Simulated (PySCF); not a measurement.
**C₃H₅Cl₃OSi (SMILES C=C(O[SiH3])C(Cl)(Cl)Cl): density, localisation and related maps**

Input file:

```
{"job": {"kind": "nmr", "xc": "PBE0", "basis": "pcSseg-1"}, "charge": 0, "multiplicity": 1}
C     -1.109823    -0.767910    -1.097197
C     -1.023271    -0.123431     0.070296
O      0.105314     0.115072     0.753895
Si     1.685511    -0.266596     0.308381
C     -2.209705     0.456576     0.820261
Cl    -3.748868     0.180014    -0.007945
Cl    -1.960713     2.213856     1.003448
Cl    -2.282201    -0.289615     2.438467
H     -2.071192    -0.915558    -1.582869
H     -0.214419    -1.159798    -1.585397
H      2.016077     0.399776    -0.984806
H      1.826641    -1.744114     0.159245
H      2.528771     0.247484     1.415003
```

Command:

```sh
OMP_NUM_THREADS=1 python probes_run.py task.json out
```

Geometry: PBE0-D3(BJ)/def2-SVP.

Theory: PBE0/pcSseg-1, SCF density, gas phase, non-relativistic in PySCF 2.14.0.

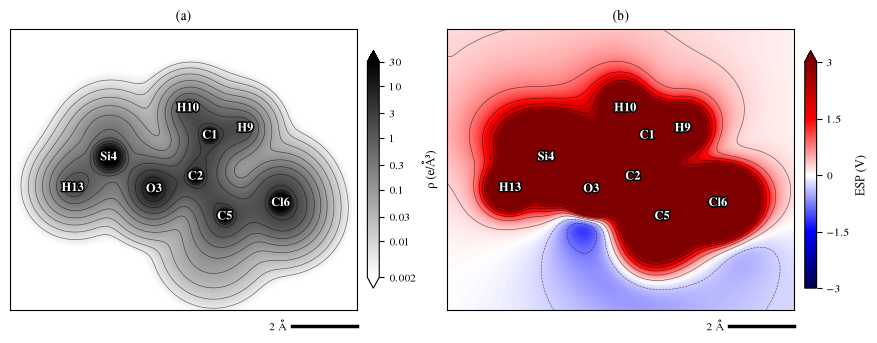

Figure 1. (a) total electron density; (b) electrostatic potential on the plane of atoms C1, C2 and O3.

### Interpret the plot.

- The section cuts through C, O, Si, Cl and H sites.
- C–C (1.34 Å): ρ is about 2.3 e/Å³ halfway.
- C–O (1.34 Å): ρ is about 2.4 e/Å³ halfway.
- Si–O (1.69 Å): the density is about 1 e/Å³ at the midpoint.
- C–Cl (1.77 Å): ρ at the midpoint is about 1.4 e/Å³.
- C–H (1.09 Å): ρ is about 2 e/Å³ halfway.
- In this plane, outside the dense part of the molecule, the potential is most negative (−1.2 V) near O3.

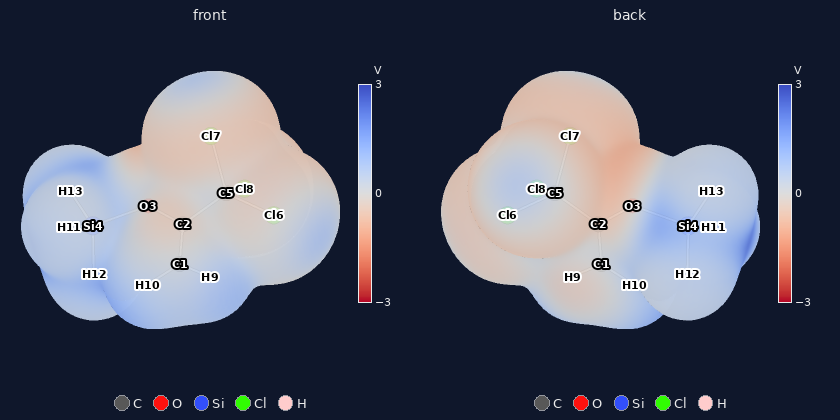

Figure 2. The electrostatic potential painted on the density surface at 0.002 e/bohr³, seen from the front and from behind; red is negative and blue positive.

### Which sites attract a positive test charge, and which a negative one?

A positive charge is drawn to the negative regions and a negative charge to the positive ones. The most negative region (about −1.0 V) lies over O3 and Cl8, the most positive (about +1.9 V) over Si4. Cl6 shows a σ-hole: about +0.8 V at the tip opposite its bond, against about −0.1 V on its flanks. Cl7 shows a σ-hole: about +0.6 V at the tip opposite its bond, against about −0.5 V on its flanks. Cl8 shows a σ-hole: about +0.6 V at the tip opposite its bond, against about −0.5 V on its flanks.

### What dipole moment does the calculation give?

Its dipole moment is 2.79 D.

Cost: the PBE0/pcSseg-1 NMR shielding run behind this (13 atoms in its input) took 1.9 min on one thread of Intel Xeon at 2.5 GHz, with a peak memory of 0.89 GiB. The host was shared with other jobs, which can slow a run.
